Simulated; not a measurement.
## Quasiparticle gap of AsP (buckled honeycomb monolayer)

Wanted: the fundamental gap of AsP (buckled honeycomb monolayer) with a many-body correction, and what it costs.

Main program and level: unnamed code; PBEsol, then G0W0 on it, plane waves, PAW.

## Step 1: The starting structure

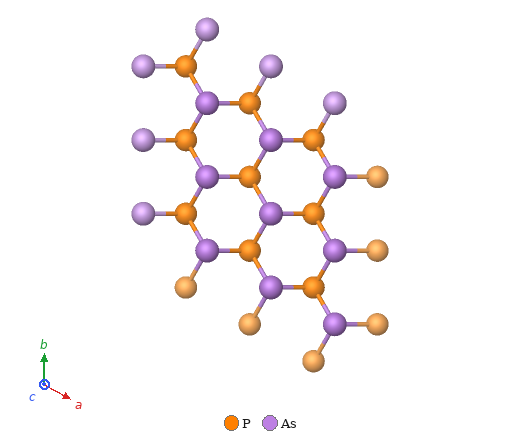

The starting structure, seen from above (phosphorus orange, arsenic purple). 3×3×1 cells are drawn. Some periodic images of atoms are drawn too.

The cell holds 2 atoms: 1 P and 1 As. Its edges and angles: a = 3.273 Å, b = 3.273 Å, c = 29.700 Å, α = 90.0°, β = 90.0°, γ = 120.0°. Vacuum lies along c.

As a file:

```cif
data_structure
_symmetry_space_group_name_H-M 'P 1'
_symmetry_Int_Tables_number 1
_cell_length_a 3.2727
_cell_length_b 3.2727
_cell_length_c 29.7000
_cell_angle_alpha 90.000
_cell_angle_beta 90.000
_cell_angle_gamma 120.000
_cell_volume 275.49
loop_
_atom_site_label
_atom_site_type_symbol
_atom_site_fract_x
_atom_site_fract_y
_atom_site_fract_z
_atom_site_occupancy
P1 P 0.33333 0.66667 0.47910 1
As2 As 0.66667 0.33333 0.52090 1
```

The start is a generated structure, not a measured one. The Coulomb interaction is cut off across the vacuum.

## Step 2: Relaxation

Gaps follow bond lengths, so the structure is brought to rest first.

This step: DFT, PBEsol, plane waves, PAW; PAW set soft_1.

Input file input.yaml:

```yaml
crystal:
  lattice:
    - [3.2727468745, 0.0, 0.0]
    - [-1.6363734372, 2.8342819335, 0.0]
    - [0.0, 0.0, 29.7]
  atoms:
    - { symbol: P, position: [0.3333333333, 0.6666666667, 0.4791012333] }
    - { symbol: As, position: [0.6666666667, 0.3333333333, 0.5208987667] }
  periodic: [true, true, false]
kpoints:
  mp_grid: { grid: [9, 9, 1] }
hamiltonian:
  xc: pbesol
  pseudopotentials: { kind: paw, paw: { folder: soft_1 }, xc_functional: pbe }
scf:
  occupations: { method: fermi_dirac, width: 0.02 }
relax:
  f_tol: 0.01
  max_steps: 100
  cell: {}
output:
  write_density: true
  write_potential: true
  elf: true
  volumetric_format: npy
```

On the command line:

```bash
$ dft run input.yaml --threads 4 --pin off --max-ram 17510MiB --backend cpu --events-out ev --progress --plain --runs-dir out
```

Numbers of over 12 decimals in the logs are rounded to 6 here.

The log of the run:

```text
Engine: dft, aarch64-unknown-linux-gnu
Pseudopotentials: kind: paw
Pseudopotential: P, paw, valence charge 5, recommended cutoff 420 eV (normal), soft_1/P.paw
Pseudopotential: As, paw, valence charge 15, recommended cutoff 420 eV (normal), soft_1/As.paw
Functional definition: PBEsol
  exchange = pbesol_x
  correlation = pbesol_c
Crystal: 2 atoms, lattice volume = 275.494 Å³
Basis set: ecut = 420 eV, 5499 PW (Γ), exchange–correlation on 48×48×400 points (8 copies of the dense FFT grid, shifted against one another)
Bands: 14, of which v1, the nominal top of the filled ones, is band 10 counted from 1 (9 counted from 0)
Symmetry: 6 space group operations
Space group: P3m1 (ITA 156), of the structure as read, at distance tolerance 6.5e-5 Å
k-points: 12 of 81 (time reversal used)
Non-local potential: P, projectors of the file, l = 0: 2, l = 1: 2, l = 2: 1
Non-local potential: As, projectors of the file, l = 0: 2, l = 1: 2, l = 2: 3, l = 3: 1
PAW form: soft (Blöchl's): semilocal exchange-correlation on the pseudo side does not see the compensation charge
PAW frozen core: P, regenerated for the run's functional, and the local potential with it (the file was generated under x = pbe(κ = 0.804, μ = 0.219515), c = pbe(β = 0.066725))
PAW frozen core: As, regenerated for the run's functional, and the local potential with it (the file was generated under x = pbe(κ = 0.804, μ = 0.219515), c = pbe(β = 0.066725))
PAW one-centre angular grid: P, 110 points (default); XC on 64 Gauss nodes
PAW one-centre angular grid: As, 590 points (default); XC on 64 Gauss nodes
Initial density: superposition of atomic densities (neutral atoms: chi_scale 0, normalization atom)
Initial wavefunctions: pseudopotential atomic-orbital guess
Functional: x = pbesol(κ = 0.804, μ = 0.123457), c = pbesol(β = 0.046)
iter 1 solved again at ethr=2.73e-3 eV; its pass at ethr=3.10e-3 eV (dr2=5.46e-1 eV) is discarded
SCF iter   1: F=—  HF=-5552.765158 eV  |F-HF|=—  |Δ(HF+E_count)|=         —  Δρ=1.42e-2  dr2=5.38e-1  ethr=2.73e-3  ⟨swp⟩=1.1  Hψ=2078  notcnv=0
preconditioner: auto → none  [insulator: Δε(μ)=1.984 eV  Ē_g=10.612 eV  σ=0.020 eV  W_gap=1.00  n_scr=16 (ndim 8)  ℏωp=7.1 eV  f_vac=0.802  D(μ)=0.00/eV (n_scr^D=0)  ε∞_Penn≈1.4]
SCF iter   2: F=—  HF=-5552.728041 eV  |F-HF|=—  |Δ(HF+E_count)|=   3.71e-2  Δρ=7.69e-3  dr2=7.10e-1  ethr=2.69e-3  ⟨swp⟩=4.5  Hψ=491  notcnv=0
SCF iter   3: F=—  HF=-5552.746007 eV  |F-HF|=—  |Δ(HF+E_count)|=   1.80e-2  Δρ=6.67e-3  dr2=8.50e-1  ethr=2.69e-3  ⟨swp⟩=4.6  Hψ=504  notcnv=0
SCF iter   4: F=—  HF=-5552.629343 eV  |F-HF|=—  |Δ(HF+E_count)|=   1.17e-1  Δρ=1.52e-3  dr2=3.44e-3  ethr=2.69e-3  ⟨swp⟩=3.4  Hψ=443  notcnv=0
SCF iter   5: F=—  HF=-5552.628051 eV  |F-HF|=—  |Δ(HF+E_count)|=   1.29e-3  Δρ=3.67e-4  dr2=4.72e-4  ethr=1.72e-5  ⟨swp⟩=4.9  Hψ=525  notcnv=0
SCF iter   6: F=—  HF=-5552.627967 eV  |F-HF|=—  |Δ(HF+E_count)|=   8.43e-5  Δρ=1.35e-4  dr2=2.36e-5  ethr=2.36e-6  ⟨swp⟩=2.8  Hψ=250  notcnv=0
SCF iter   7: F=—  HF=-5552.627949 eV  |F-HF|=—  |Δ(HF+E_count)|=   1.82e-5  Δρ=2.32e-5  dr2=6.46e-7  ethr=1.18e-7  ⟨swp⟩=2.8  Hψ=321  notcnv=0
SCF iter   8: F=—  HF=-5552.627949 eV  |F-HF|=—  |Δ(HF+E_count)|=   1.31e-7  Δρ=9.04e-6  dr2=6.12e-7  ethr=5.00e-10  ⟨swp⟩=15.8  Hψ=1732  notcnv=0
SCF iter   9: F=-5552.627948 eV  HF=-5552.627948 eV  |F-HF|=6.85e-8  |Δ(HF+E_count)|=   3.21e-7  Δρ=2.79e-6  dr2=6.11e-8  ethr=5.00e-10  ⟨swp⟩=11.8  Hψ=1403  notcnv=0
SCF 1 converged in 9 iterations: F = -5552.627948 eV  dr2 = 6.11e-8
  greatest PAW one-centre occupation: 0.999 electrons in one spin orbital (limit 2), on the As atom at site 1 (counted from 0), in its partial waves of l = 2
relax step   1: F+E_penalty+E_count = -5552.62794837 eV  Δ(F+E_penalty+E_count) = +0.000e0 eV  max|allowed force component| = 1.951e0 eV/Å  Δτ_max = 0.0000 Å  P = +5.265 N/m  Ω = 275.494 Å³  fix = [c, alpha, beta]  reactions: c +0.000 N/m  (9 SCF iters, dr2 threshold 1.00e-7 eV, accepted)
[...]
relax step   2: F+E_penalty+E_count = -5552.78161358 eV  Δ(F+E_penalty+E_count) = -1.537e-1 eV  max|allowed force component| = 1.936e-1 eV/Å  Δτ_max = 0.0436 Å  P = +2.190 N/m  Ω = 283.669 Å³  energy of the carried Pulay correction = -1.754e-4 eV  fix = [c, alpha, beta]  reactions: c +0.000 N/m  (7 SCF iters, dr2 threshold 2.00e-7 eV, accepted)
[...]
relax step   3: F+E_penalty+E_count = -5552.81049466 eV  Δ(F+E_penalty+E_count) = -2.888e-2 eV  max|allowed force component| = 7.999e-2 eV/Å  Δτ_max = 0.0056 Å  P = +0.314 N/m  Ω = 295.624 Å³  energy of the carried Pulay correction = -4.228e-4 eV  fix = [c, alpha, beta]  reactions: c +0.000 N/m  (6 SCF iters, dr2 threshold 2.00e-7 eV, accepted)
[...]
relax step   4: F+E_penalty+E_count = -5552.81118650 eV  Δ(F+E_penalty+E_count) = -6.918e-4 eV  max|allowed force component| = 1.083e-2 eV/Å  Δτ_max = 0.0010 Å  P = +0.028 N/m  Ω = 297.402 Å³  energy of the carried Pulay correction = -4.587e-4 eV  fix = [c, alpha, beta]  reactions: c +0.000 N/m  (5 SCF iters, dr2 threshold 2.00e-7 eV, accepted)
[...]
relax step   5: F+E_penalty+E_count = -5552.81119114 eV  Δ(F+E_penalty+E_count) = -4.637e-6 eV  max|allowed force component| = 3.911e-4 eV/Å  Δτ_max = 0.0003 Å  P = +0.002 N/m  Ω = 297.544 Å³  energy of the carried Pulay correction = -4.616e-4 eV  fix = [c, alpha, beta]  reactions: c +0.000 N/m  (6 SCF iters, dr2 threshold 7.33e-9 eV, accepted)
[...]
relax step   6: F+E_penalty+E_count = -5552.81185036 eV  Δ(F+E_penalty+E_count) = -6.592e-4 eV  max|allowed force component| = 8.744e-4 eV/Å  Δτ_max = 0.0000 Å  P = +0.013 N/m  Ω = 297.544 Å³  fix = [c, alpha, beta]  reactions: c +0.000 N/m  stress off target by 1.33e-2 N/m on what of the cell is left free  SCF on the basis re-selected at this cell (its energy is not comparable with the rows above)  (7 SCF iters)
basis re-selected at this cell: Δ(F+E_penalty+E_count) = -6.592e-4 eV, ΔP = +0.011 N/m vs the last step (what re-selecting the basis moved, of the pressure what is left beyond the Pulay correction that the steps carried, after the strain that the cell walked since its last selection, with what the two solves' SCF thresholds leave and, on support functions, any second-order correction that the steps lacked; it is no m [...]
SCF converged after 7 iterations
Free energy (F): -5552.811850 eV
Harris-Foulkes:  -5552.811850 eV  (|F-HF|=1.08e-10)
Internal energy: -5552.811850 eV  (E = F + TS)
E sigma→0 (E₀):  -5552.811850 eV
Fermi energy:    -4.889046 eV
--- Per-component energies (eV) ---
  E_band       = -518.429904
  E_kinetic    = 163.862083
  E_local      = -25811.554870  (includes V_loc(G=0)·N_el)
  E_nonlocal   = -358.540374
  E_hartree    = 12871.026261
  E_xc         = -140.801306
  E_vxc        = -132.947646  (∫ρ·V_xc dr)
  E_paw        = -2514.514518  (= ΣΔE_a)
  E_vpaw       = -121.301667  (= ΣTr[D̂ρ^β])
  E_aug_tail   = -0.000007  (compensation charges beyond the density's cutoff)
  E_ewald      = 10236.698356
  E_core_change = 1.012526  (= ΣΔE_core)
  E_smearing   = -0.000000  (= −TS)
  E_closure    = -0.000000  (closes the sum)
  Σ components = -5552.811850   (vs F -5552.811850, Δ=0.00e0)
--- Forces (eV/Å), atoms counted from 1 ---
  atom   1  P      0.00000000    -0.00000000     0.00087448
  atom   2  As    -0.00000000     0.00000000    -0.00087435
  max |Σ_I F_I| component: 1.29e-7 eV/Å
--- 2D stress c σ (N/m, compression-positive) ---
        0.013297       0.000000       0.000000
       -0.000000       0.013297       0.000000
        0.000000       0.000000       0.000000
  P = ½ c Tr σ = 0.0133 N/m
--- Band table (eV; the first three rows and the last of 12) ---
  k-point 0: bands = [... 6 lower, -12.5823, -6.3582, -5.7187, -5.7187, -2.8253, -1.9362, -1.9362, -0.6943]
  k-point 1: bands = [... 6 lower, -12.4946, -7.1533, -6.2531, -6.1157, -2.6651, -1.4990 (-1.4990°), -1.4078, -0.4136]
  k-point 2: bands = [... 6 lower, -12.4240, -9.0695, -6.8465, -6.0599, -3.6061, -0.8808 (-0.8808°), -0.8050, 0.0927]
  k-point 11: bands = [... 6 lower, -15.2709, -10.7544, -7.7390, -7.6632, -3.8027, -0.7761, -0.6392, 2.5275]
  ° read free of the cell's end (the report's vacuum.weakly_bound_levels)
--- Relaxed structure (5 steps of the walk, 5 accepted, 1 SCFs on fresh bases) ---
  F+E_penalty+E_count = -5552.81185036 eV   max|allowed force component| = 8.744e-4 eV/Å   (the final SCF, on the basis selected at the relaxed cell)
  cell:  # Å, volume = 297.5438 Å³
    - [3.401198, -3.000048233816175e-11, 0]
    - [-1.700599, 2.945524, 0]
    - [0, 0, 29.7]
  atoms:
    - { symbol: P, position: [0.333333, 0.666667, 0.477781] }
    - { symbol: As, position: [0.666667, 0.333333, 0.522219] }
```

The job ended after 8.2 s (4 threads of Arm Neoverse V1, shared host; peak memory 0.52 GiB; 30 s of CPU time).

Relaxation path:

```tsv
step	energy less that of the first step (eV)	largest force component (eV/Å)	volume (Å³)
1	0.0000	1.9509	275.49
2	-0.1537	0.1936	283.67
3	-0.1825	0.0800	295.62
4	-0.1832	0.0108	297.40
5	-0.1832	0.0004	297.54
6*	-0.1839	0.0009	297.54
```

Relaxation steps marked * repeat the geometry before them on a plane-wave basis chosen anew for their cell, so energy and pressure can jump there.

Forces are held to the 6 operations that the run works with; a distortion that breaks them can't arise in this run.

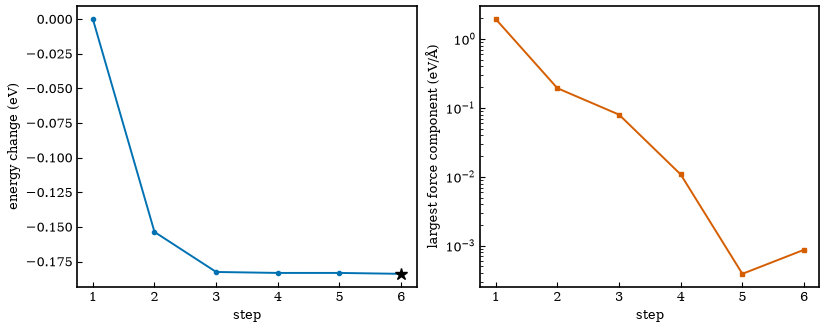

Energy and largest force along the relaxation. Stars mark steps on a basis chosen anew.

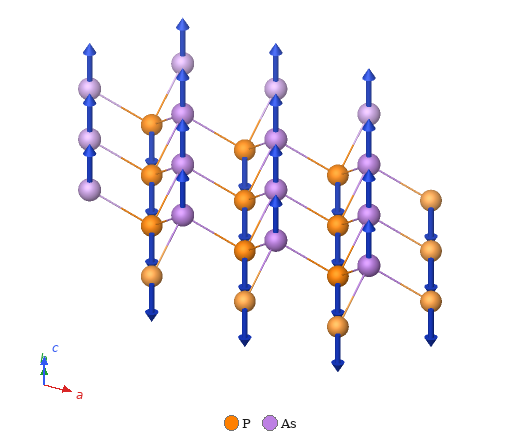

Displacements in the relaxation, exaggerated, measured against the changing cell; the longest in the cell stands for 0.04 Å. 3×3×1 cells are drawn. Some periodic images of atoms are drawn too.

```tsv
cell as run	before	after	change
a (Å)	3.273	3.401	+3.9 %
b (Å)	3.273	3.401	+3.9 %
```

The atoms that moved most (Å, along periodic axes as changes of fractional coordinates times the final cell, across vacuum about the mean position):

```tsv
atom	dx	dy	dz	length
P1	0.000	0.000	-0.039	0.039
As2	0.000	0.000	0.039	0.039
```

The relaxed structure:

```xyz
2
Lattice="3.4012 0.0000 0.0000 -1.7006 2.9455 0.0000 0.0000 0.0000 29.7000" Properties=species:S:1:pos:R:3
P     0.0000    1.9637   14.1901
As    1.7006    0.9818   15.5099
```

## Step 3: Bands along the symmetry lines

Levels along a band path, at the cheap level, show where the edges lie and whether the meshes to come will hold them.

The cell differs from the one that the last finished run ended in (c 29.700 → 25.800 Å).

Input file input.yaml:

```yaml
crystal:
  lattice:
    - [3.4011980971, 0.0, 0.0]
    - [-1.7005990485, 2.9455239554, 0.0]
    - [0.0, 0.0, 25.8]
  atoms:
    - { symbol: P, position: [0.3333333333, 0.6666666667, 0.4744223159] }
    - { symbol: As, position: [0.6666666667, 0.3333333333, 0.5255776841] }
  periodic: [true, true, false]
kpoints:
  mp_grid: { grid: [6, 6, 1] }
  band_path:
    path:
      - [0, 0, 0]
      - [0.5, 0, 0]
      - [0.3333333333333, 0.3333333333333, 0]
      - [0, 0, 0]
    npoints: 10
hamiltonian:
  xc: pbesol
  pseudopotentials: { kind: paw, paw: { folder: soft_1 }, xc_functional: pbe }
scf:
  occupations: { method: fermi_dirac, width: 0.02 }
  n_extra_bands: 4
output:
  eigenvalues: true
  forces: true
  stress: true
  write_density: true
  write_potential: true
  elf: true
  volumetric_format: npy
```

The log of the run:

```text
[...]
Crystal: 2 atoms, lattice volume = 258.472 Å³
Basis set: ecut = 420 eV, 5091 PW (Γ), exchange–correlation on 48×48×360 points (8 copies of the dense FFT grid, shifted against one another)
Bands: 14, of which v1, the nominal top of the filled ones, is band 10 counted from 1 (9 counted from 0)
Symmetry: 6 space group operations
[...]
k-points: 7 of 36 (time reversal used)
[...]
SCF iter   9: F=-5552.786841 eV  HF=-5552.786841 eV  |F-HF|=1.02e-8  |Δ(HF+E_count)|=   5.98e-8  Δρ=1.60e-6  dr2=1.46e-8  ethr=5.00e-10  ⟨swp⟩=16.9  Hψ=902  notcnv=0
SCF 1 converged in 9 iterations: F = -5552.786841 eV  dr2 = 1.46e-8
[...]
NSCF: frozen V_eff on 31 k-points
WARN: The output density's exchange-correlation potential varies sharply where the density is thin. Do not read a vacuum level from v_tot or v_xc, or from such a field of the output density. On a cell that repeats whose density bears no net charge and no dipole along the vacuum's axis use v_es (v_loc + v_h of the components); under efield.dipole_correction with no amplitude use v_es + v_field, which holds any externa [...]
SCF converged after 9 iterations
Free energy (F): -5552.786841 eV
[...]
Internal energy: -5552.786841 eV  (E = F + TS)
E sigma→0 (E₀):  -5552.786841 eV
Fermi energy:    -4.875246 eV
[...]
--- Forces (eV/Å), atoms counted from 1 ---
  atom   1  P      0.00000000     0.00000000     0.03844661
  atom   2  As    -0.00000000    -0.00000000    -0.03846186
  max |Σ_I F_I| component: 1.53e-5 eV/Å
--- 2D stress c σ (N/m, compression-positive) ---
        0.168605      -0.000000       0.000000
       -0.000000       0.168605       0.000000
        0.000000       0.000000       0.000000
  P = ½ c Tr σ = 0.1686 N/m
--- Band table (eV; the first three rows and the last of 7) ---
  k-point 0: bands = [... 6 lower, -12.5694, -6.3485, -5.7030, -5.7030, -2.8134, -1.9223, -1.9223, -0.6890]
  k-point 1: bands = [... 6 lower, -12.4101, -8.1660, -6.4628, -6.1366, -3.1228, -1.1343 (-1.1343°), -0.8386, -0.1145]
  k-point 2: bands = [... 6 lower, -13.1475, -9.7484, -7.4393, -6.3120, -4.0255, -1.7662, -0.6997, 0.9991]
  k-point 6: bands = [... 6 lower, -15.2556, -10.7406, -7.7268, -7.6507, -3.7906, -0.7658, -0.6284, 2.5366]
  ° read free of the cell's end (the report's vacuum.weakly_bound_levels)
```

Elapsed: 2.2 s, on 4 threads; peak memory 0.46 GiB.

The column dr2 measures how far the density is from self-consistency, as an energy; F and HF (Harris–Foulkes) agree once it is small.

This step gave:

- filled bands: 10
- gap: 1.678 eV
- valence top at: Γ
- conduction bottom at: k = (0.000, 0.333, 0.000)
- least direct gap: 2.149 eV
- cell height: 25.80 Å
- thickness between outer atoms: 1.320 Å
- ionisation potential (top face): 5.468 eV
- electron affinity (top face): 3.791 eV

The gap is indirect, with the least direct gap 0.47 eV higher.

The electronic bands at the labelled points (eV, zero at the top of the highest nominally filled band):

```tsv
point	band 7	band 8	band 9	band 10	band 11	band 12	band 13	band 14
Γ	-6.87	-0.65	0.00	0.00	2.89	3.78	3.78	5.01
M	-9.05	-3.45	-2.11	-1.61	1.95	3.22	4.94	6.25
K	-9.55	-5.04	-2.02	-1.95	1.91	4.94	5.07	8.24
Γ	-6.87	-0.65	0.00	0.00	2.89	3.78	3.78	5.01
```

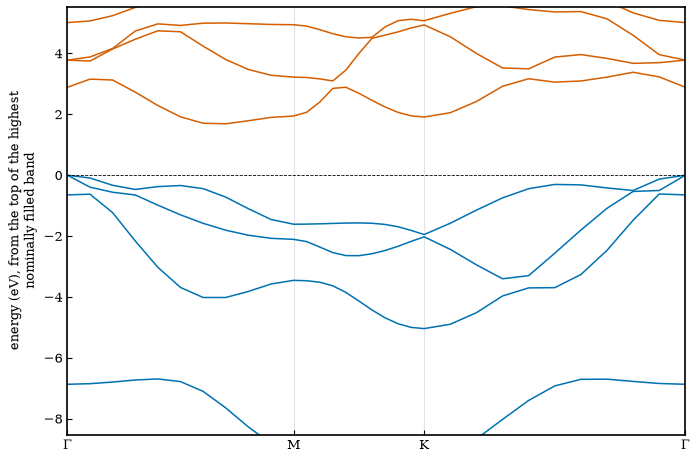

Electronic bands along the path; lines of filled and empty bands in two colours.

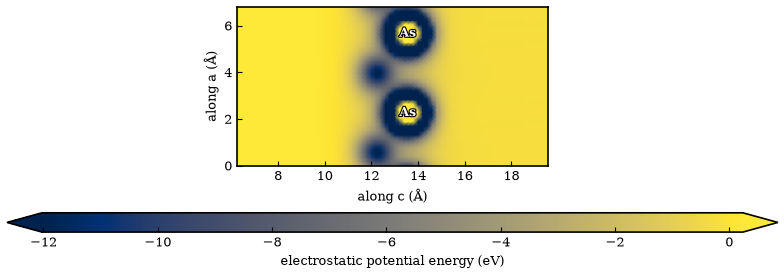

Electrostatic potential energy in the ca plane at fractional y = 0.333, with atoms of As within 0.2 Å of it. With pseudopotentials it is smooth inside the atoms' cores, unlike the true potential. The far vacuum is left out of the map.

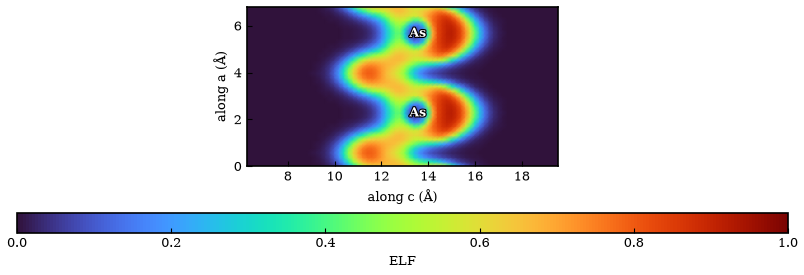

ELF in the ca plane at fractional y = 0.333, with atoms of As within 0.2 Å of it. It is the smooth field of the valence electrons, not physical close to the nuclei. The far vacuum is left out of the map.

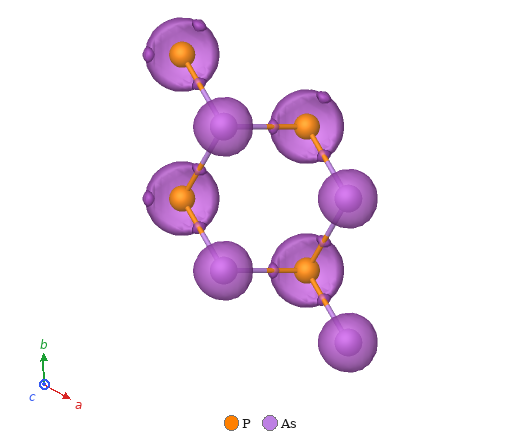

Surface of ELF = 0.85. 2×2×1 cells are drawn.

(Part 1 of 2 ends here.)

[Paths, hosts, dates, memory and timing lines, banners, echoed tables and standing remarks are left out of the program output.]

[Logs are printed without paths, hosts, clocks, repeated set-up lines and the standing remarks that a program may print on its own settings, such as how far it seeks lower states.]

[Runs of the session that timed out or met a known fault of the program may be left out.]

[Cells called generated may have been cut or substituted from an entry of the Crystallography Open Database or the Materials Project.]

[Hosts, paths, dates, database ids (printed as entryN), source tags and the programs' standing remarks are cut or masked in the printed files.]
